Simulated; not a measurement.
## AlH₂F₃: geometry relaxation

The run: geometry relaxation of AlH₂F₃. Method and program: RKS PBE0-D4/def2-SVP.

The input holds or restrains some coordinates. It belongs to a series of runs on one base structure; here: pulled along the bonds that form and break, towards end A. Figures and captions count atoms from 1; the log counts them from 0 in places.

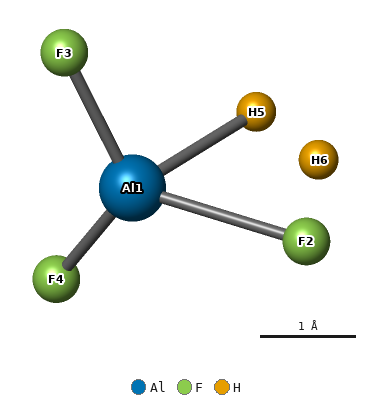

**Figure 1.** The structure as given in the input (ball-and-stick view, seen at a tilt; atoms are numbered from 1 in the order of the input). Sticks mark near contacts. Bond lengths as drawn: Al–F 1.69 to 2.04 Å and Al–H 1.86 Å.

### Key numbers

| quantity | value |
| --- | --- |
| outcome | converged under the restraints of the input |
| total energy | −14765.6451 eV |
| mean-field energy | −14765.5796 eV |
| largest force (length of the vector) at the end, held atoms and coordinates included | 1.739 eV/Å |
| hardware | 1 thread of AMD EPYC (Zen 5), 32 GiB of memory available, shared host |
| wall time | 6 s |
| peak memory | 0.15 GiB |

### Input file
```yaml
crystal:
  periodic: [false, false, false]
  atoms:
    - { symbol: Al, position_ang: [0.0, 0.0, 0.0] }
    - { symbol: F, position_ang: [0.0, 0.0, 2.04] }
    - { symbol: F, position_ang: [1.4635, 0.0, -0.845] }
    - { symbol: F, position_ang: [-1.4635, 0.0, -0.845] }
    - { symbol: H, position_ang: [0.0777, -1.7634, 0.5865] }
    - { symbol: H, position_ang: [0.0582, -1.3201, 1.5347] }
basis:
  gaussian: { orbitals: def2-SVP }
hamiltonian:
  xc: pbe0
  dispersion: d4
relax:
  f_tol: 0.15
  max_steps: 25
  restrain:
    - { distance: [0, 4], at: 2.76, k: 30.0 }
    - { distance: [5, 1], at: 2.12, k: 30.0 }
    - { distance: [0, 1], at: 1.69, k: 30.0 }
    - { distance: [5, 4], at: 0.66, k: 30.0 }
```

Launched with:
```bash
dft run input.yaml --threads 1 --pin off --max-ram 2048MiB --backend cpu --events-out ev --progress --plain --runs-dir out
```

### What the program printed
```
The last accepted step is kept in [file] (removed where the run ends without a failure and the disk answers)
Engine: dft, x86_64-unknown-linux-gnu
Functional definition: PBE0
  parameter a = 0.25
  parameter kappa = 0.804
  parameter beta = 0.06672455060314922
  exchange = (1 - a)*pbe_x(kappa = kappa, mu = beta*pi^2/3) + a*exact_x
  correlation = pbe_c(beta = beta)
690 factors; integrals over basis functions are off by at most 3.9e-4 eV
mean field evaluation 1: about -14759.1037 eV, gradient 5.4e1 eV
mean field evaluation 2: about -14749.8368 eV, gradient 9.5e1 eV
mean field evaluation 4: about -14763.8450 eV, gradient 3.7e0 eV
mean field evaluation 8: about -14763.8815 eV, gradient 3.2e-2 eV
mean field -14763.88155144 eV, -542.5626396972 hartree, gradient 1.1e-5 eV, S^2 0.000000; 0 other end points of the search recorded, 0 dependent functions left out
the calculation of the forces begins
reference -14763.88158028 eV, -542.5626407569 hartree; 21, 21 occupied and 49, 49 virtual orbitals, 690 factors
relax step   1: F+E_penalty+E_count = -14763.94551748 eV  Δ(F+E_penalty+E_count) = +0.000e0 eV  max|allowed force component| = 2.921e0 eV/Å  E_restraint = 23.69446004 eV  max|allowed force component, restraints' pulls added| = 2.466e1 eV/Å  Δτ_max = 0.0000 Å  (24 SCF iters, accepted)
  distance Al 0 - H 4 = 1.8600 Å
  distance H 5 - F 1 = 1.4147 Å
  distance Al 0 - F 1 = 2.0400 Å
  distance H 5 - H 4 = 1.0469 Å
these checks for a lower state are left out or cut short: starts, cluster_reference, orbital_swaps, neighbouring_geometries, increment
690 factors; integrals over basis functions are off by at most 4.1e-4 eV
mean field evaluation 16: about -14763.8476 eV, gradient 1.1e1 eV
mean field -14764.47086816 eV, -542.5842966870 hartree, gradient 1.7e-5 eV, S^2 0.000000; 0 other end points of the search recorded, 0 dependent functions left out
the calculation of the forces begins
reference -14764.47089701 eV, -542.5842977473 hartree; 21, 21 occupied and 49, 49 virtual orbitals, 690 factors
relax step   2: F+E_penalty+E_count = -14764.53509313 eV  Δ(F+E_penalty+E_count) = -5.896e-1 eV  max|allowed force component| = 3.686e0 eV/Å  E_restraint = 9.76867053 eV  max|allowed force component, restraints' pulls added| = 1.696e1 eV/Å  Δτ_max = 0.1949 Å  (31 SCF iters, accepted)
  distance Al 0 - H 4 = 2.1780 Å
  distance H 5 - F 1 = 1.6607 Å
  distance Al 0 - F 1 = 1.9476 Å
  distance H 5 - H 4 = 0.8478 Å
these checks for a lower state are left out or cut short: starts, cluster_reference, orbital_swaps, neighbouring_geometries, increment
690 factors; integrals over basis functions are off by at most 3.9e-4 eV
mean field -14764.99206369 eV, -542.6034502697 hartree, gradient 1.6e-5 eV, S^2 0.000000; 0 other end points of the search recorded, 0 dependent functions left out
the calculation of the forces begins
reference -14764.99209221 eV, -542.6034513176 hartree; 21, 21 occupied and 49, 49 virtual orbitals, 690 factors
relax step   3: F+E_penalty+E_count = -14765.05816202 eV  Δ(F+E_penalty+E_count) = -5.231e-1 eV  max|allowed force component| = 3.096e0 eV/Å  E_restraint = 1.80989214 eV  max|allowed force component, restraints' pulls added| = 8.817e0 eV/Å  Δτ_max = 0.1946 Å  (32 SCF iters, accepted)
  distance Al 0 - H 4 = 2.4680 Å
  distance H 5 - F 1 = 1.9749 Å
  distance Al 0 - F 1 = 1.7974 Å
  distance H 5 - H 4 = 0.7130 Å
these checks for a lower state are left out or cut short: starts, cluster_reference, orbital_swaps, neighbouring_geometries, increment
690 factors; integrals over basis functions are off by at most 3.9e-4 eV
mean field evaluation 32: about -14765.3278 eV, gradient 7.5e0 eV
mean field -14765.45767361 eV, -542.6205611186 hartree, gradient 9.9e-6 eV, S^2 0.000000; 0 other end points of the search recorded, 0 dependent functions left out
the calculation of the forces begins
reference -14765.45770242 eV, -542.6205621771 hartree; 21, 21 occupied and 49, 49 virtual orbitals, 690 factors
relax step   4: F+E_penalty+E_count = -14765.52397643 eV  Δ(F+E_penalty+E_count) = -4.658e-1 eV  max|allowed force component| = 1.495e0 eV/Å  E_restraint = 0.12713981 eV  max|allowed force component, restraints' pulls added| = 2.210e0 eV/Å  Δτ_max = 0.1971 Å  (27 SCF iters, accepted)
  distance Al 0 - H 4 = 2.6914 Å
  distance H 5 - F 1 = 2.1373 Å
  distance Al 0 - F 1 = 1.6666 Å
  distance H 5 - H 4 = 0.7140 Å
these checks for a lower state are left out or cut short: starts, cluster_reference, orbital_swaps, neighbouring_geometries, increment
690 factors; integrals over basis functions are off by at most 3.7e-4 eV
mean field -14765.58157149 eV, -542.6251142816 hartree, gradient 8.4e-6 eV, S^2 0.000000; 0 other end points of the search recorded, 0 dependent functions left out
the calculation of the forces begins
reference -14765.58160061 eV, -542.6251153519 hartree; 21, 21 occupied and 49, 49 virtual orbitals, 690 factors
relax step   5: F+E_penalty+E_count = -14765.64689822 eV  Δ(F+E_penalty+E_count) = -1.229e-1 eV  max|allowed force component| = 7.536e-1 eV/Å  E_restraint = 0.12716644 eV  max|allowed force component, restraints' pulls added| = 1.113e0 eV/Å  Δτ_max = 0.2000 Å  (26 SCF iters, accepted)
  distance Al 0 - H 4 = 2.7254 Å
  distance H 5 - F 1 = 2.1449 Å
  distance Al 0 - F 1 = 1.6684 Å
  distance H 5 - H 4 = 0.7387 Å
these checks for a lower state are left out or cut short: starts, cluster_reference, orbital_swaps, neighbouring_geometries, increment
690 factors; integrals over basis functions are off by at most 4.1e-4 eV
mean field -14765.56934711 eV, -542.6246650440 hartree, gradient 5.1e-6 eV, S^2 0.000000; 0 other end points of the search recorded, 0 dependent functions left out
the calculation of the forces begins
reference -14765.56937605 eV, -542.6246661074 hartree; 21, 21 occupied and 49, 49 virtual orbitals, 690 factors
relax step   6: F+E_penalty+E_count = -14765.63512445 eV  Δ(F+E_penalty+E_count) = +1.177e-2 eV  max|allowed force component| = 7.717e-1 eV/Å  E_restraint = 0.24047755 eV  max|allowed force component, restraints' pulls added| = 3.198e0 eV/Å  Δτ_max = 0.1950 Å  (26 SCF iters, rejected (line search))
  distance Al 0 - H 4 = 2.7481 Å
  distance H 5 - F 1 = 2.1315 Å
  distance Al 0 - F 1 = 1.6762 Å
  distance H 5 - H 4 = 0.7848 Å
these checks for a lower state are left out or cut short: starts, cluster_reference, orbital_swaps, neighbouring_geometries, increment
690 factors; integrals over basis functions are off by at most 4.0e-4 eV
mean field -14765.58375086 eV, -542.6251943719 hartree, gradient 1.3e-5 eV, S^2 0.000000; 0 other end points of the search recorded, 0 dependent functions left out
the calculation of the forces begins
reference -14765.58377983 eV, -542.6251954366 hartree; 21, 21 occupied and 49, 49 virtual orbitals, 690 factors
relax step   7: F+E_penalty+E_count = -14765.64930507 eV  Δ(F+E_penalty+E_count) = -2.407e-3 eV  max|allowed force component| = 1.240e0 eV/Å  E_restraint = 0.07056642 eV  max|allowed force component, restraints' pulls added| = 2.167e-1 eV/Å  Δτ_max = 0.0975 Å  (26 SCF iters, accepted)
  distance Al 0 - H 4 = 2.7529 Å
  distance H 5 - F 1 = 2.1281 Å
  distance Al 0 - F 1 = 1.6701 Å
  distance H 5 - H 4 = 0.7247 Å
these checks for a lower state are left out or cut short: starts, cluster_reference, orbital_swaps, neighbouring_geometries, increment
690 factors; integrals over basis functions are off by at most 4.0e-4 eV
mean field evaluation 64: about -14765.5795 eV, gradient 2.4e-4 eV
mean field -14765.57953251 eV, -542.6250393505 hartree, gradient 1.2e-5 eV, S^2 0.000000; 0 other end points of the search recorded, 0 dependent functions left out
the calculation of the forces begins
reference -14765.57956150 eV, -542.6250404157 hartree; 21, 21 occupied and 49, 49 virtual orbitals, 690 factors
relax step   8: F+E_penalty+E_count = -14765.64506883 eV  Δ(F+E_penalty+E_count) = +4.236e-3 eV  max|allowed force component| = 1.346e0 eV/Å  E_restraint = 0.06443173 eV  max|allowed force component, restraints' pulls added| = 1.400e-2 eV/Å  Δτ_max = 0.0227 Å  (27 SCF iters, accepted)
```

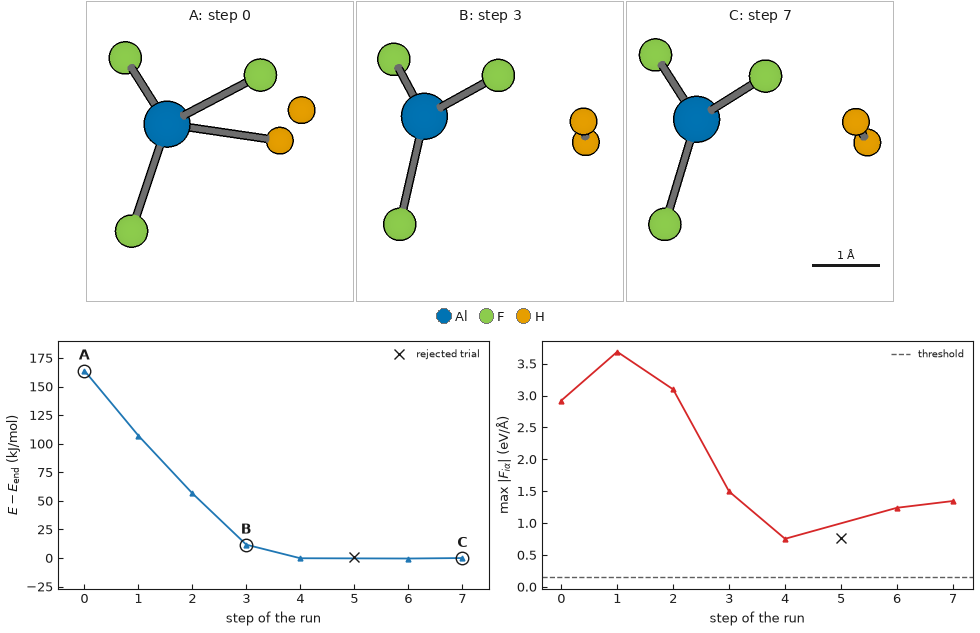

**Figure 2.** Frames of the restrained relaxation (ball-and-stick view, seen at a tilt) above the curves, on which the letters mark them (the first geometry is step 0 here and step 1 in the log).

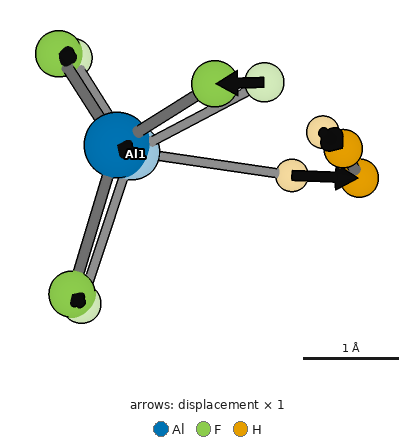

**Figure 3.** Start (faint) and end (solid) with the displacements as black arrows, at true length (ball-and-stick view, seen at a tilt). The two geometries are laid on each other by the best rigid fit. H5 moves most after the best rigid fit: 0.71 Å. By element the largest moves are H 0.71 Å, F 0.52 Å, Al 0.22 Å. Distances before and after: Al1–H5 1.860 → 2.753 Å, Al1–F2 2.040 → 1.670 Å, H5–H6 1.047 → 0.721 Å, Al1–F3 1.690 → 1.644 Å. New bonds form: H5–H6 (1.05 → 0.72 Å). The energy falls by 164.0 kJ/mol in 7 geometry steps. The largest force component goes from 2.9 to 1.3 eV/Å. The line search rejected the trial step at point 5 (counted from 0) and went back. (Atoms are counted from 1 in the order of the input.)

```
  distance Al 0 - H 4 = 2.7530 Å
  distance H 5 - F 1 = 2.1281 Å
  distance Al 0 - F 1 = 1.6700 Å
  distance H 5 - H 4 = 0.7215 Å
690 factors; integrals over basis functions are off by at most 4.0e-4 eV
mean field -14765.57953251 eV, -542.6250393505 hartree, gradient 1.2e-5 eV, S^2 0.000000; 1 other end points of the search recorded, 0 dependent functions left out
the calculation of the forces begins
reference -14765.57956150 eV, -542.6250404157 hartree; 21, 21 occupied and 49, 49 virtual orbitals, 690 factors
Total energy: -14765.64509782 eV, -542.6274488311 hartree
Atom 0 at    -0.000140     0.228007     0.018377 Å, force     0.008189    -0.141905     0.680813 eV/Å
Atom 1 at     0.003388     0.356949     1.683397 Å, force    -0.006440     0.188209    -0.573493 eV/Å
Atom 2 at     1.420661     0.248735    -0.807934 Å, force     0.004449    -0.001236     0.001608 eV/Å
Atom 3 at    -1.427624     0.180975    -0.795138 Å, force    -0.006107    -0.002863    -0.000347 eV/Å
Atom 4 at     0.077778    -2.348500     0.985193 Å, force     0.034745    -1.346061    -1.101099 eV/Å
Atom 5 at     0.061837    -1.749666     1.387305 Å, force    -0.034836     1.303856     0.992519 eV/Å
Dipole moment:     0.002945    -0.092780     0.025513 e Å
```

### Trajectory as extended XYZ (Å, eV, eV/Å), 8 frames, from step=1 to step=8
```
6
Properties=species:S:1:pos:R:3:forces:R:3 step=1 energy=-14763.94552
Al    0.0000    0.0000    0.0000    0.0705  -1.7690   1.8442
F     0.0000    0.0000    2.0400    0.0029   0.2352  -2.9208
F     1.4635    0.0000   -0.8450   -1.0464   0.5560   0.7676
F    -1.4635    0.0000   -0.8450    1.0518   0.4923   0.8135
H     0.0777   -1.7634    0.5865   -0.0608   0.4841   1.7729
H     0.0582   -1.3201    1.5347   -0.0179   0.0013  -2.2773
6
Properties=species:S:1:pos:R:3:forces:R:3 step=2 energy=-14764.53509
Al   -0.0042    0.1539    0.0306    0.1339  -1.8669   2.4844
F    -0.0048    0.1129    1.9778   -0.0334   1.1753  -3.6860
F     1.4507    0.0069   -0.8338   -1.2878   0.5742   0.9094
F    -1.4535    0.0062   -0.8349    1.1961   0.5340   0.8843
H     0.0839   -1.9133    0.7109   -0.0312   0.4971   0.9460
H     0.0637   -1.4501    1.4206    0.0224  -0.9136  -1.5381
6
Properties=species:S:1:pos:R:3:forces:R:3 step=3 energy=-14765.05816
Al   -0.0084    0.3032    0.0760    0.1732  -2.1772   1.3139
F    -0.0109    0.2704    1.8730   -0.0173   0.9325  -3.0964
F     1.4241    0.0188   -0.8121   -1.3811   0.7744   1.0518
F    -1.4301    0.0173   -0.8148    1.2263   0.7330   0.9810
H     0.0898   -2.0579    0.7875    0.0619  -1.3768  -1.8470
H     0.0714   -1.6354    1.3615   -0.0629   1.1140   1.5968
6
Properties=species:S:1:pos:R:3:forces:R:3 step=4 energy=-14765.52398
Al   -0.0097    0.3326    0.0784    0.0780  -1.3591  -0.0447
F    -0.0125    0.3738    1.7444   -0.0124   0.5752  -0.5198
F     1.3858    0.0904   -0.7858   -0.2339   0.4498   0.3400
F    -1.3987    0.0860   -0.7910    0.1728   0.4288   0.3166
H     0.0974   -2.2393    0.8642    0.0657  -1.4064  -1.4953
H     0.0736   -1.7270    1.3611   -0.0702   1.3117   1.4031
6
Properties=species:S:1:pos:R:3:forces:R:3 step=5 energy=-14765.64690
Al   -0.0050    0.1739    0.0566    0.0053   0.2331   0.3974
F    -0.0027    0.4083    1.7085   -0.0144  -0.0053  -0.5282
F     1.4029    0.2209   -0.7927    0.0530  -0.0993   0.0648
F    -1.4153    0.1844   -0.7908   -0.0388  -0.1079   0.0851
H     0.0930   -2.3782    1.0080    0.0294  -0.7536  -0.6303
H     0.0629   -1.6927    1.2816   -0.0345   0.7330   0.6111
6
Properties=species:S:1:pos:R:3:forces:R:3 step=6 energy=-14765.63512 accepted=F
Al   -0.0064    0.2953    0.0321    0.0054  -0.7653   0.5975
F    -0.0038    0.3518    1.7074   -0.0169   0.4132  -0.7717
F     1.4033    0.1889   -0.8165   -0.0753   0.2067   0.1504
F    -1.4154    0.1555   -0.8144    0.0889   0.2046   0.1698
H     0.0903   -2.3105    0.8997   -0.0202   0.4608   0.3987
H     0.0680   -1.7644    1.4629    0.0181  -0.5200  -0.5446
6
Properties=species:S:1:pos:R:3:forces:R:3 step=7 energy=-14765.64931
Al   -0.0019    0.2235    0.0296    0.0055  -0.1186   0.5784
F     0.0013    0.3645    1.6937   -0.0095   0.1658  -0.5862
F     1.4124    0.2388   -0.8096    0.0112  -0.0040   0.0472
F    -1.4215    0.1827   -0.8000   -0.0059  -0.0072   0.0528
H     0.0844   -2.3553    0.9894    0.0446  -1.2401  -0.9869
H     0.0611   -1.7377    1.3680   -0.0458   1.2040   0.8947
6
Properties=species:S:1:pos:R:3:forces:R:3 step=8 energy=-14765.64507
Al   -0.0001    0.2280    0.0184    0.0082  -0.1419   0.6808
F     0.0034    0.3569    1.6834   -0.0064   0.1882  -0.5735
F     1.4207    0.2487   -0.8079    0.0044  -0.0012   0.0016
F    -1.4276    0.1810   -0.7951   -0.0061  -0.0029  -0.0003
H     0.0778   -2.3485    0.9852    0.0347  -1.3461  -1.1011
H     0.0618   -1.7497    1.3873   -0.0348   1.3039   0.9925
```
